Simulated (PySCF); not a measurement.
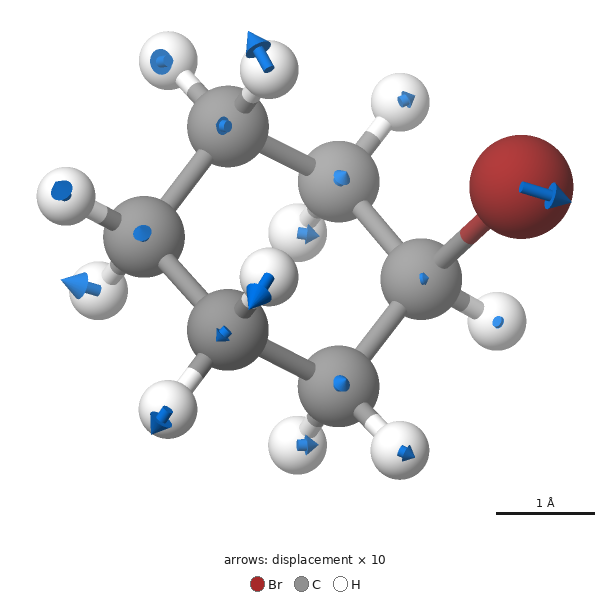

This is a relaxation of C$_{6}$H$_{11}$Br. The starting structure is drawn; blue arrows show the displacements, magnified 10 times. The two geometries are superimposed by the best rigid fit.

Style: ball-and-stick. Shown at a tilt.

The start comes from GFN2-xTB.

All numbers below come from PBE0-D3(BJ)/def2-SVP geometry optimisation, gas phase (PySCF). 

Q: What did the optimiser do to the structure, and how much energy did it gain?

A: The largest move after the best rigid fit is that of the Br atom, 0.057 Å. Largest moves by element: Br 0.057 Å, H 0.050 Å, C 0.019 Å. Near-neighbour distances that change, for instance: C–H 1.094 → 1.106 Å. Over 3 geometry steps the energy falls by 0.93 kcal/mol. The largest force component goes from 0.66 to 0.0052 eV/Å. The run took roughly 50 core-seconds on a shared host.
